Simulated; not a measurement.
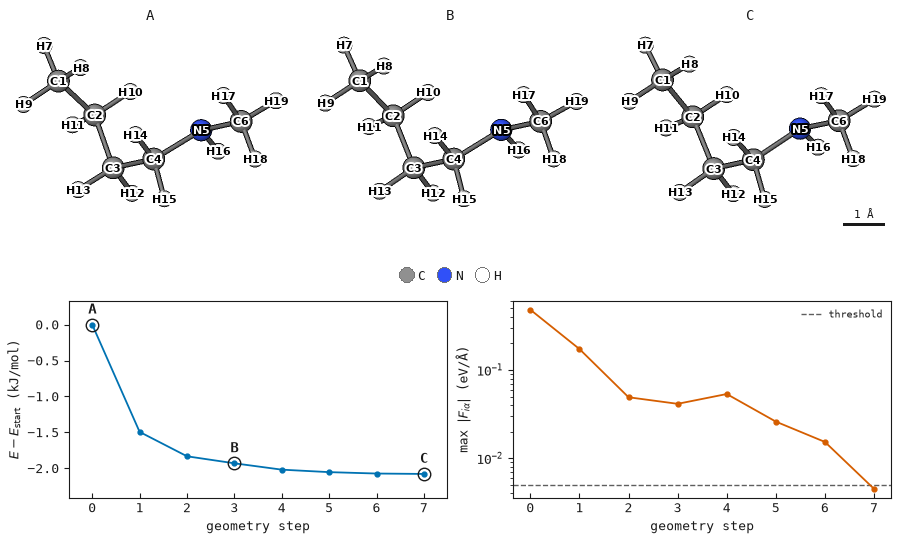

Frames of a relaxation of C$_{5}$H$_{13}$N, marked on the history of the run. The picture is a ball-and-stick view, seen at a tilt.

The start comes from GFN2-xTB.

Theory: RKS PBE0-D4/def2-TZVP. Settings: force threshold 0.005 eV/Å; at most 150 steps.

### Describe the path.

The energy falls by 2.08 kJ/mol in 7 geometry steps. Largest force component: 0.48 eV/Å at the start, 0.0045 eV/Å at the end. The largest moves after the best rigid fit, 0.25 Å, are those of H8 and H9. Largest moves by element: H 0.25 Å, C 0.11 Å, N 0.05 Å. Among the contacts that change: C1–H7 1.088 → 1.092 Å, C2–C3 1.529 → 1.524 Å, C1–C2 1.524 → 1.519 Å. The run took about 10 s of wall time on a shared GPU. From step 0 to 3: H10 moves most (0.13 Å), energy −1.93 kJ/mol. From step 3 to 7: H8 moves most (0.15 Å), energy −0.15 kJ/mol.

```
step  E − E(0), kJ/mol  largest force component, eV/Å
   0              0.00                         0.4824
   1             -1.49                         0.1729
   2             -1.83                         0.0491
   3             -1.93                         0.0414
   4             -2.02                         0.0534
   5             -2.05                         0.0260
   6             -2.07                         0.0153
   7             -2.08                         0.0045
```

Hardware used: one NVIDIA H100 GPU, with 2 threads of AMD EPYC 7R13. The host and GPU were shared, and the program was a development build.
